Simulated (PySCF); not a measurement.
# C₉H₁₆: NMR shielding calculation

- system: C₉H₁₆, SMILES C#CCCCCC(C)C
- method: GIAO KT2/6-31G* NMR shielding, non-relativistic, gas phase (PySCF 2.14.0)

The geometry comes from this level: GFN2-xTB. Figures and captions count atoms from 1; the log counts them from 0 in places.

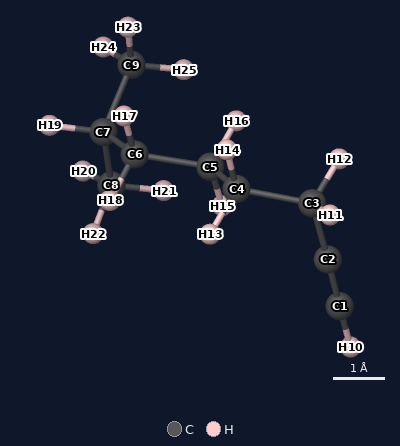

Figure 1. The structure (ball-and-stick view, seen at a tilt; atoms are numbered from 1 in the order of the input). Bond lengths as drawn: C–C 1.20 to 1.54 Å and C–H 1.05 to 1.10 Å.

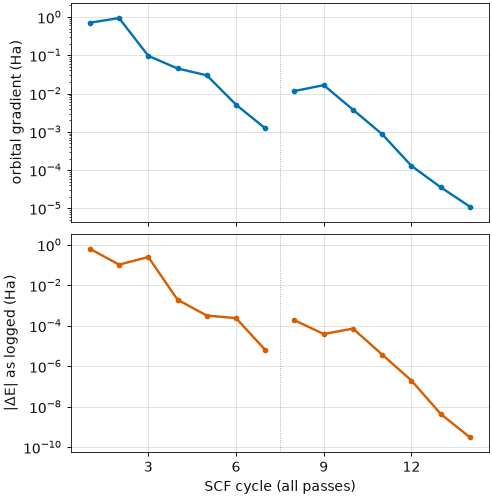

Figure 2. Convergence of the self-consistent field: orbital gradient and size of the energy change against the SCF cycle. The dotted line marks the change from a coarse to the final integration grid. The first 7 cycles use a coarse grid, the final grid takes over at cycle 8, and the field converges after 14 cycles in all.

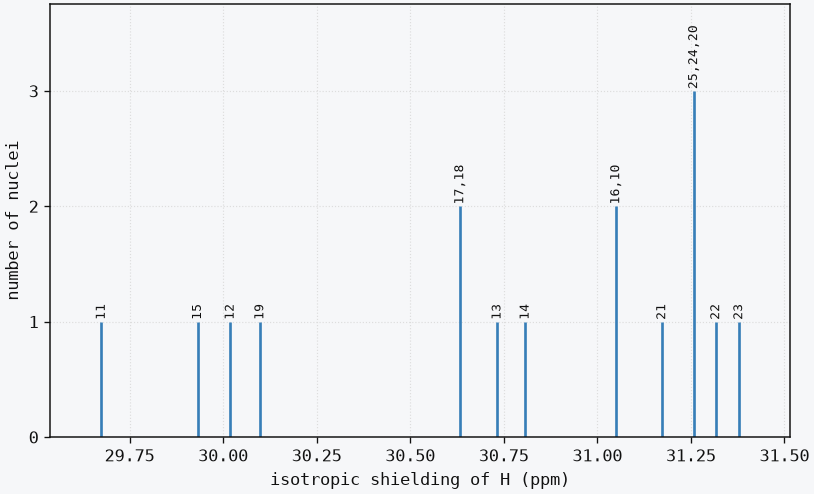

Figure 3. Isotropic shieldings of the hydrogen nuclei in this fixed geometry, labelled by atom number; shielding grows to the right, so chemical shift grows to the left. The least shielded is H11 (29.7 ppm), the most shielded H23 (31.4 ppm).

The input that produced these results follows, with the program's output.

### The input
```
{"job": {"xc": "KT2", "basis": "6-31G*", "kind": "nmr", "pop": false}, "charge": 0, "multiplicity": 1}
C      3.695890    -1.402079    -0.170888
C      3.298826    -0.273372    -0.166021
C      2.802280     1.087415    -0.136965
C      1.489694     1.192001     0.648353
C      0.363307     0.408499    -0.021578
C     -0.927971     0.491309     0.789245
C     -2.121784    -0.272619     0.198493
C     -1.855138    -1.773848     0.111891
C     -2.534777     0.272571    -1.167171
H      4.050840    -2.388974    -0.181401
H      3.561645     1.725901     0.324641
H      2.647370     1.430918    -1.164397
H      1.646855     0.809782     1.659865
H      1.208234     2.245153     0.727857
H      0.676556    -0.631773    -0.120896
H      0.198173     0.810719    -1.022848
H     -1.209429     1.542909     0.895392
H     -0.734326     0.103933     1.793121
H     -2.961950    -0.120278     0.887764
H     -2.762289    -2.299721    -0.178063
H     -1.089226    -1.989437    -0.628770
H     -1.526946    -2.161870     1.073592
H     -2.685151     1.349119    -1.122671
H     -3.465365    -0.189693    -1.489451
H     -1.776254     0.057580    -1.915612
```

The first line tells a small driver script what to run in PySCF; the rest is the geometry in Å.

Run as:
```bash
OMP_NUM_THREADS=1 python <driver script> task.json out
```

### Log
```
coarse grid: 19696 points
cycle   1  E = -358.7704738179  dE =  6.392e-01  |g| = 7.063e-01  |ddm| = 4.383e+00
cycle   2  E = -358.6661212423  dE =  1.044e-01  |g| = 9.383e-01  |ddm| = 2.017e+00
cycle   3  E = -358.9142848461  dE = -2.482e-01  |g| = 9.654e-02  |ddm| = 1.243e+00
cycle   4  E = -358.9162209097  dE = -1.936e-03  |g| = 4.512e-02  |ddm| = 1.561e-01
cycle   5  E = -358.9165384902  dE = -3.176e-04  |g| = 2.991e-02  |ddm| = 6.078e-02
cycle   6  E = -358.9167757956  dE = -2.373e-04  |g| = 5.117e-03  |ddm| = 3.185e-02
cycle   7  E = -358.9167821510  dE = -6.355e-06  |g| = 1.226e-03  |ddm| = 6.741e-03
final grid: 186824 points
cycle   8  E = -358.7548961932  dE = -1.862e-04  |g| = 1.159e-02  |ddm| = 8.494e-02
cycle   9  E = -358.7548573971  dE =  3.880e-05  |g| = 1.655e-02  |ddm| = 3.231e-02
cycle  10  E = -358.7549296054  dE = -7.221e-05  |g| = 3.777e-03  |ddm| = 2.107e-02
cycle  11  E = -358.7549333437  dE = -3.738e-06  |g| = 8.613e-04  |ddm| = 3.913e-03
cycle  12  E = -358.7549335387  dE = -1.950e-07  |g| = 1.285e-04  |ddm| = 9.832e-04
cycle  13  E = -358.7549335431  dE = -4.368e-09  |g| = 3.549e-05  |ddm| = 2.337e-04
cycle  14  E = -358.7549335434  dE = -3.040e-10  |g| = 1.103e-05  |ddm| = 5.420e-05
converged SCF energy = -358.7549335434

GIAO shielding tensors (ppm)
atom      isotropic    diamagn.    paramagn.     s11        s22        s33       span
  0 C      136.581     280.130    -143.548     74.665     79.167    255.911    181.246
  1 C      125.695     244.553    -118.858     39.907     47.053    290.124    250.217
  2 C      173.112     251.443     -78.331    161.569    174.063    183.706     22.137
  3 C      161.920     249.130     -87.211    151.576    159.448    174.735     23.160
  4 C      171.356     249.729     -78.373    159.261    174.782    180.024     20.763
  5 C      154.864     246.460     -91.596    144.519    148.024    172.049     27.530
  6 C      164.446     237.798     -73.351    159.712    163.979    169.648      9.936
  7 C      173.188     250.930     -77.742    157.327    168.509    193.729     36.403
  8 C      173.174     250.236     -77.061    157.030    168.539    193.954     36.924
  9 H       31.073      33.454      -2.381     25.885     26.608     40.726     14.840
 10 H       29.675      24.348       5.327     24.169     28.796     36.059     11.889
 11 H       30.019      29.046       0.973     26.071     29.057     34.929      8.857
 12 H       30.732      32.558      -1.826     26.455     30.861     34.880      8.425
 13 H       30.807      31.884      -1.077     26.010     30.947     35.464      9.454
 14 H       29.932      35.748      -5.817     23.050     32.357     34.387     11.337
 15 H       31.025      34.851      -3.825     25.335     32.883     34.858      9.523
 16 H       30.612      32.824      -2.212     26.097     31.172     34.566      8.469
 17 H       30.653      33.124      -2.471     26.293     31.146     34.520      8.227
 18 H       30.098      30.378      -0.280     26.839     27.738     35.718      8.879
 19 H       31.265      31.254       0.011     27.141     29.211     37.443     10.302
 20 H       31.172      32.970      -1.797     27.370     31.336     34.810      7.439
 21 H       31.316      32.082      -0.765     27.413     29.242     37.294      9.882
 22 H       31.378      31.147       0.231     27.315     29.285     37.534     10.218
 23 H       31.256      30.686       0.570     27.164     29.132     37.471     10.307
 24 H       31.251      32.113      -0.863     27.485     31.356     34.911      7.426
```

### Key numbers

- outcome: converged
- total energy: −358.754934 hartree
- HOMO: −6.04 eV
- LUMO: 0.75 eV
- dipole moment: 0.63 D
- isotropic shielding, C: 125.7 to 173.2 ppm
- isotropic shielding, H: 29.7 to 31.4 ppm
- hardware: 1 CPU thread, shared host
- wall time: 40 s
- peak memory: 0.78 GiB

Hardware: one thread of Arm Neoverse V1. The machine was shared with other jobs.
